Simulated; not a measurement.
# CH6OSiSn (SMILES [OH][SnH]1[CH2][SiH2]1): what the fields show

```xyz
10

O    -2.0829    1.2687   -0.7146
Sn   -0.4572    1.0482    0.3823
C     1.0203   -0.1858   -0.7097
Si    0.4837   -1.2096    0.7631
H    -2.7622    0.6339   -0.4771
H     0.0460    2.6091    0.8117
H     2.0496    0.1659   -0.7328
H     0.6901   -0.5328   -1.6875
H    -0.3630   -2.4020    0.5113
H     1.4586   -1.4468    1.8565
```

Geometry: PBE0-D4/def2-TZVP; core potentials replace the inner electrons of Sn.

These are results of an electronic-structure code, RKS PBE0-D4/def2-TZVPP, not measurements.

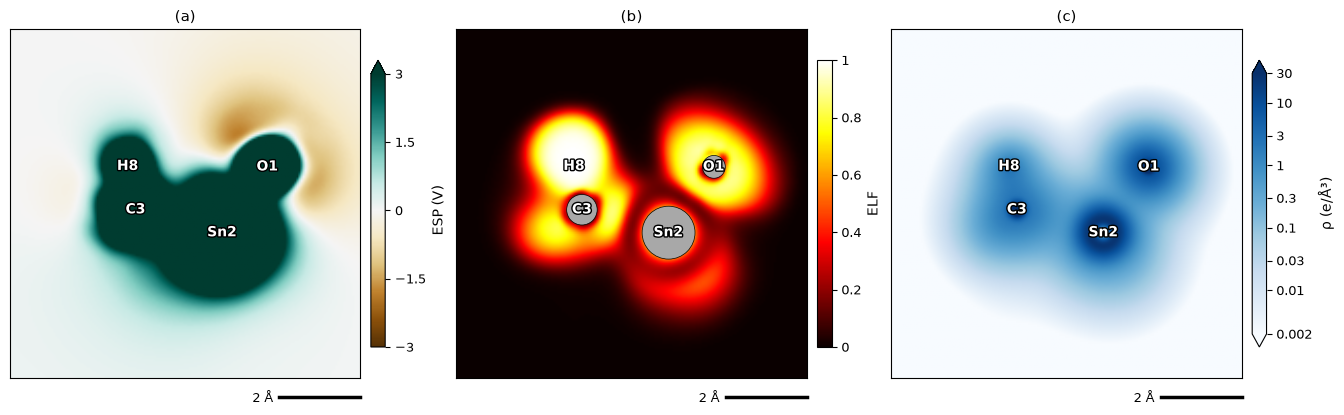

Figure 1. (a) electrostatic potential; (b) electron localisation function; (c) electron density on the plane of atoms O1, Sn2 and C3. Grey discs cover the atomic cores in the ELF map.

Read the bonding off the picture.

Answer. The section cuts through O, Sn, C and H sites. Sn–O (1.97 Å): ρ at the midpoint is about 0.82 e/Å³; the ELF peaks at about 0.85 in the valence shell of O, 0.6 Å from its nucleus, and drops to about 0.15 between the two atoms. C–Sn (2.21 Å): the density is about 0.62 e/Å³ at the midpoint; the ELF peaks at about 0.85 in the valence shell of C, 0.7 Å from its nucleus, and drops to about 0.15 between the two atoms. C–H (1.09 Å): ρ at the midpoint is about 2 e/Å³; the ELF climbs to about 1 towards the hydrogen, as it does in any bond to H (an ordinary covalent bond to hydrogen). The ELF also peaks beside O1, away from the bonds: lone-pair regions. In this plane, outside the dense part of the molecule, the potential is most negative (−1.8 V) near O1.

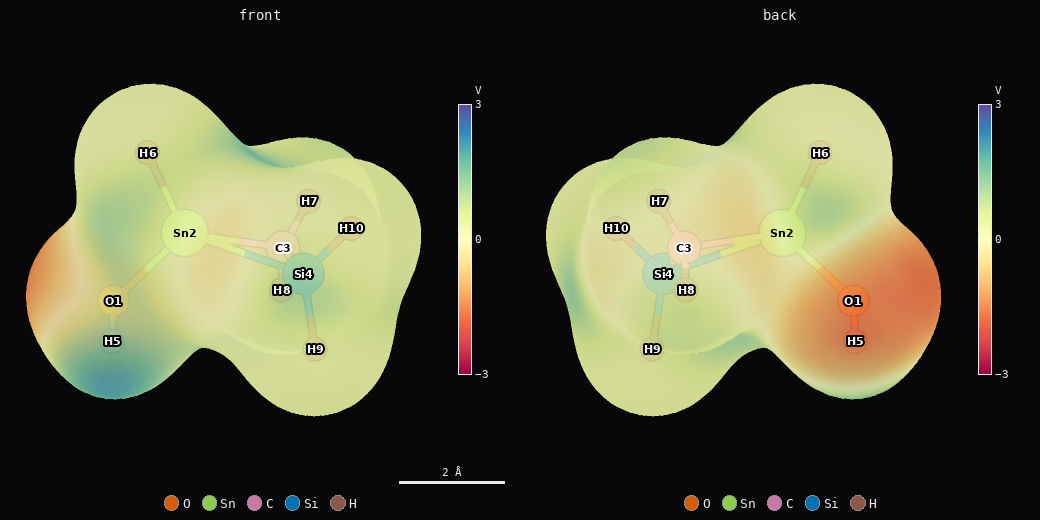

Figure 2. The molecular electrostatic potential painted on the density surface at 0.002 e/bohr³, seen from the front and from behind; the colour scale runs from red (negative) to blue (positive).

Where is the surface potential most negative and most positive?

Answer. The most negative region (about −1.7 V) lies over O1, the most positive (about +2.1 V) over H5. O1 is a likely acceptor of a hydrogen bond.

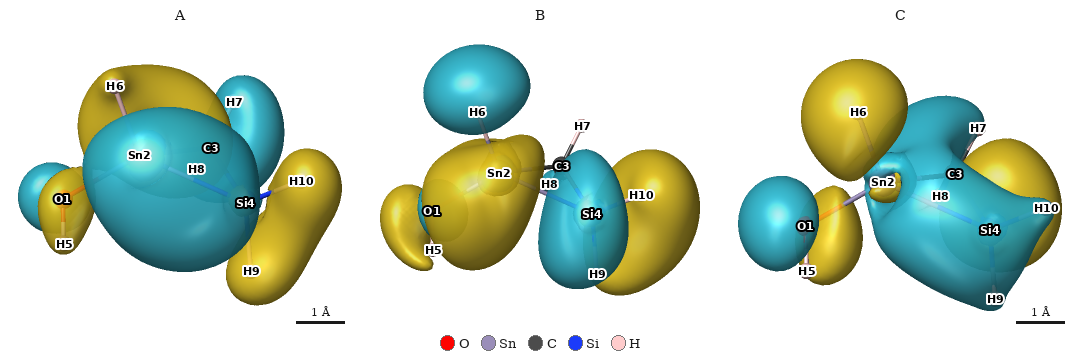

Figure 3. Three frontier orbitals at ±0.06 Å⁻³ᐟ² (yellow and cyan are the two phases), in no order.

Order the three orbitals by energy and name them.

Answer. C is the HOMO−1 (−7.73 eV). Its weight (Hirshfeld) is mainly on C3 (about 25 %), Si4 (about 20 %), O1 (about 20 %), Sn2 (about 15 %) and H6 (about 10 %). A is the HOMO (−6.24 eV). By Hirshfeld shares it lies mainly on Sn2 (about 40 %), C3 (about 25 %) and Si4 (about 20 %). B is the LUMO (−1.28 eV). By Hirshfeld shares it lies mainly on Sn2 (about 35 %), Si4 (about 35 %), H6 (about 10 %) and O1 (about 10 %).

What is the HOMO–LUMO gap?

Answer. 4.96 eV between the orbital energies.

The PBE0-D4/def2-TZVPP single point behind this (10 atoms in its input) needed 3 s of wall time on 4 threads of Arm Neoverse V1. The command was `dft run in.yaml --threads 4 --pin off --events-out ev --progress --plain --max-ram 10444MiB`. The host was shared, and the program was a development build.
